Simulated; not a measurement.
```yaml
atoms:
  - { symbol: Hf, position_ang: [-0.4876, 0.0000, -0.5279] }
  - { symbol: Cl, position_ang: [-0.0655, 0.0000, 3.4796] }
  - { symbol: F, position_ang: [1.3139, 0.0000, 0.0731] }
  - { symbol: F, position_ang: [-0.7703, 1.5412, -1.6016] }
  - { symbol: F, position_ang: [-0.7703, -1.5412, -1.6016] }
  - { symbol: F, position_ang: [-1.7817, 0.0000, 0.8938] }
  - { symbol: H, position_ang: [-1.1797, 0.0000, 2.8272] }
```

Core potentials replace the inner electrons of Hf.

Level of theory: RKS PBE0-D4/def2-SVP.

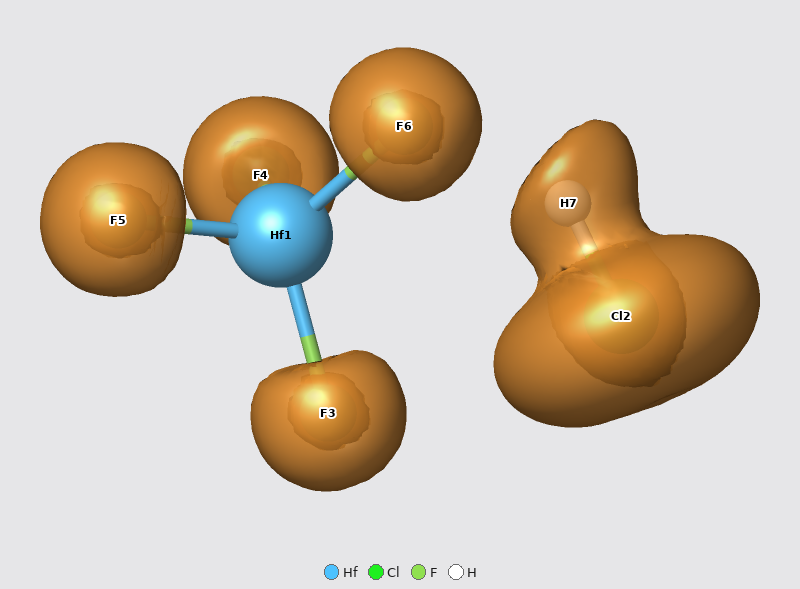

F4Hf···HCl. Isosurface of the electron localisation function at 0.75 (orange), seen at a tilt. Only the valence region is drawn (cores and ρ < 0.01 e/Å³ removed).

> Where are the electrons localised?

The surface consists of four regions wrapped around F (the valence shell of each) and one joined region spread over several atoms (Cl, H), in which their bonds and any lone pairs are merged.

Values along some short contacts:
F6···H7 (2.02 Å): the ELF dips to about 0.05 between them. Hf–F (1.90 Å): the ELF peaks at about 0.85 in the valence shell of F, 0.5 Å from its nucleus, and drops to about 0.20 between the two atoms.

The PBE0-D4/def2-SVP relaxation behind this (7 atoms in its input) needed 32 s on 2 threads of Arm Neoverse V2, with a peak memory of 0.26 GiB. The command was `dft run input.yaml --threads 2 --pin off --max-ram 3072MiB --backend cpu --events-out ev --progress --plain --runs-dir out`. The host was shared, and the program was a development build.
